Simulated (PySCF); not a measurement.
**Run report: Sn³⁺, atomic calculation**

- system: Sn³⁺, configuration 1s2 2s2 2p6 3s2 3p6 3d10 4s2 4p6 4d10 5s1, multiplicity 2.
- method: unrestricted HF, x2c-TZVPPall plus 1 even-tempered diffuse shell per l, spin-free X2C-1e, Gaussian nucleus (PySCF)

### Key numbers

```tsv
quantity	value
outcome	converged
total energy	−6171.9438 hartree
⟨S²⟩	0.751
static polarisability	11.2 bohr³
C₆ of the like pair	44.1 hartree bohr⁶
SCF iterations	1
hardware	1 CPU thread, shared host
CPU time	4.3 s (integrals apart)
```

### Remarks

Radii and densities are those of the two-component orbitals, without the picture-change correction, so the innermost s shells come out slightly too small (about 1 % for 1s near Z = 40, more for heavier atoms).

### The input
```python
from pyscf import gto, scf, dft, mp, cc
import basis_set_exchange as bse
mol = gto.M(atom="Sn 0 0 0", charge=3, spin=1, symmetry="D2h",
            basis=gto.basis.parse(bse.get_basis("x2c-TZVPPall", elements=["Sn"], fmt="nwchem", augment_diffuse=1)),
            nucmod="G")
mf = scf.UHF(mol).sfx2c1e()
mf.irrep_nelec = {'Ag': (9, 8), 'B1g': (2, 2), 'B2g': (2, 2), 'B3g': (2, 2), 'B1u': (3, 3), 'B2u': (3, 3), 'B3u': (3, 3)}
mf.kernel()
```

The script is an equivalent of what the driver set up; the driver started from orbitals of its own, so the log can be shorter than this script's would be, and it computed the properties (radii, ⟨L²⟩, response) afterwards. It held the occupations shell by shell, which the script's counts by irreducible representation don't always enforce.

### Log (extracts)
```
damping factor = 0
level_shift factor = 0
DIIS = <class 'pyscf.scf.diis.CDIIS'>
diis_start_cycle = 1
diis_space = 10
diis_damp = 0
SCF conv_tol = 1e-09
SCF conv_tol_grad = None
number electrons alpha = 24  beta = 23
cycle= 1 E= -6171.9437608876  delta_E= -4.09e-11  |g|= 3.71e-06  |ddm|= 2.05e-05
converged SCF energy = -6171.9437608876  <S^2> = 0.75057846  2S+1 = 2.0005784
```

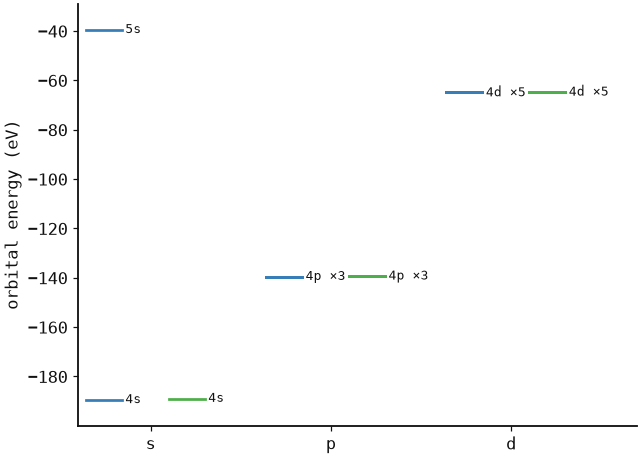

Figure 1. Orbital energies of the mean field, from the top down to −189.4 eV, by angular momentum, α spin at the left of each column and β at the right; ×n counts the orbitals under one label. The highest filled orbital is 5s α at −39.5 eV, the lowest empty one s β at −28.3 eV.

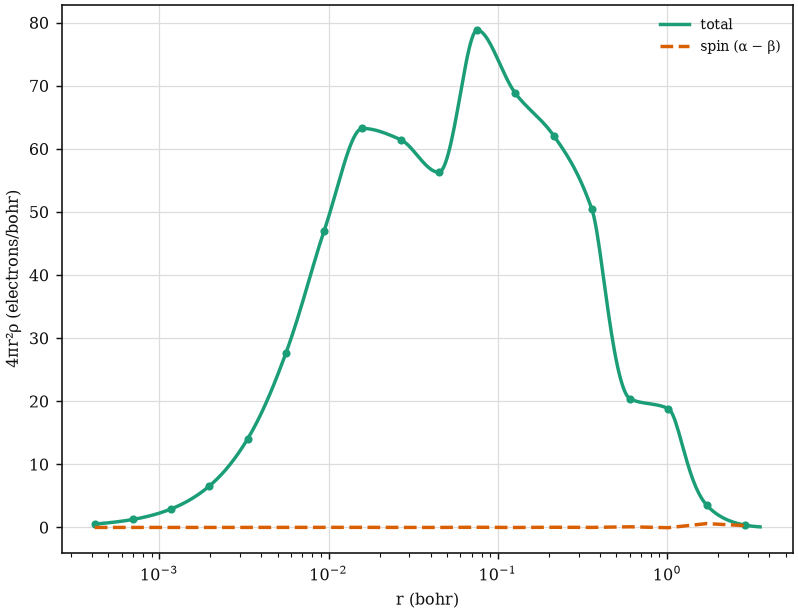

Figure 2. Spherically averaged radial density 4πr²ρ of the mean field and its spin part; markers are the stored points, which are sparse, and the line is a monotone interpolation between them. The largest stored value is 78.8 electrons/bohr at r = 0.075 bohr. Root-mean-square radii of the shells: 3s 0.361, 3p 0.362, 4s 0.874, 4p 0.949, 4d 1.17, 5s 2.31 bohr.
